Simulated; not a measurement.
# The band structure of black arsenene monolayer

Black arsenene monolayer, a = 4.516 Å and b = 3.697 Å in the plane. The bands below were computed with PBE (a plane-wave cutoff of 420 eV and 10 × 12 × 1 k-points). Zero is the top of the valence band.

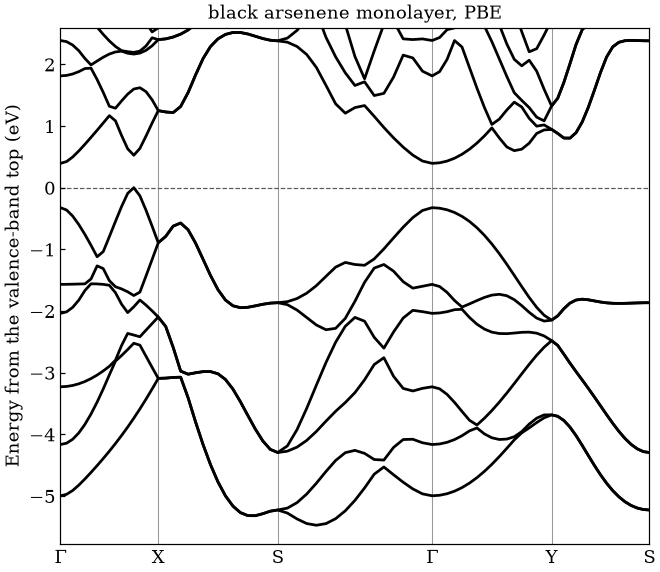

Along this path the valence-band top lies between X and Γ (about 25 % of the way from X) and the conduction-band bottom at Γ. The gap between them is 0.39 eV and indirect; the smallest vertical gap is 0.53 eV, between X and Γ (about 25 % of the way from X). The uppermost set of filled bands, six in number, spans 5.5 eV on these lines. PBE as a rule gives too small a gap, so the measured one is probably larger. Spin–orbit coupling isn't included.

| point | highest filled (eV) | lowest empty (eV) | difference (eV) |
| --- | --- | --- | --- |
| Γ | −0.32 | 0.39 | 0.72 |
| X | −0.89 | 1.25 | 2.14 |
| S | −1.86 | 2.38 | 4.25 |
| Y | −2.15 | 0.94 | 3.09 |

Cost of the run (SCF, bands and DOS, PBE-D3(BJ), As, 4 atoms, k-mesh 10×12×1, cutoff 420 eV): 1.9 min of wall time on 2 threads of AMD EPYC 7R43 (Zen 3), shared host.
